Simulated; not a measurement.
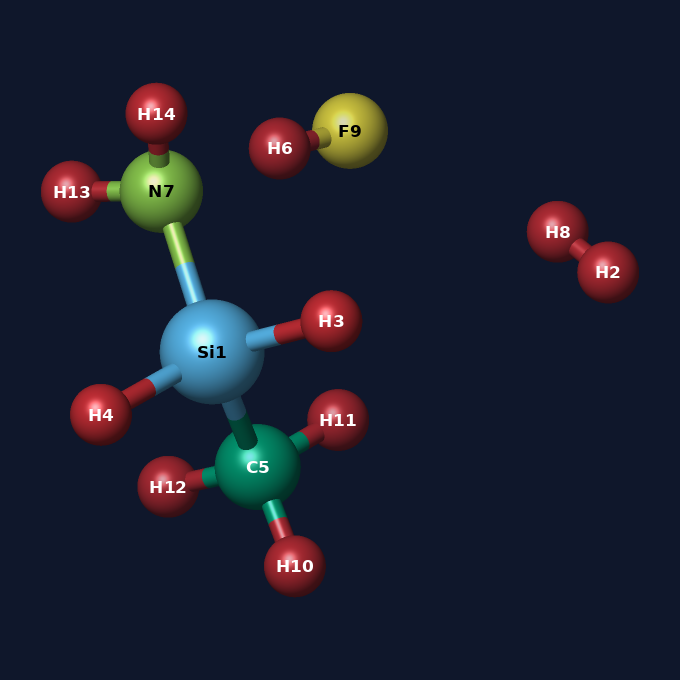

Atoms carry their numbers in the input. Computed geometry: PBE0-D4/def2-TZVP optimisation.

### Describe the coordination of atom 1.

Si1 has 4 neighbours (H3 at 1.48, H4 at 1.49, C5 at 1.86, N7 at 1.76 Å); the arrangement is tetrahedral.

### Describe the coordination of atom 7.

N7 has 3 neighbours (Si1 at 1.76, H13 at 1.01, H14 at 1.01 Å); the arrangement is trigonal pyramidal.

### Describe the coordination of atom 5.

C5 has 4 neighbours (Si1 at 1.86, H10 at 1.09, H11 at 1.09, H12 at 1.09 Å); the arrangement is tetrahedral.

Time and hardware: the PBE0-D4/def2-TZVP run behind this (14 atoms in its input) took 54 s on 8 threads of Arm Neoverse V2. The host was shared with other jobs. The program was a development build.
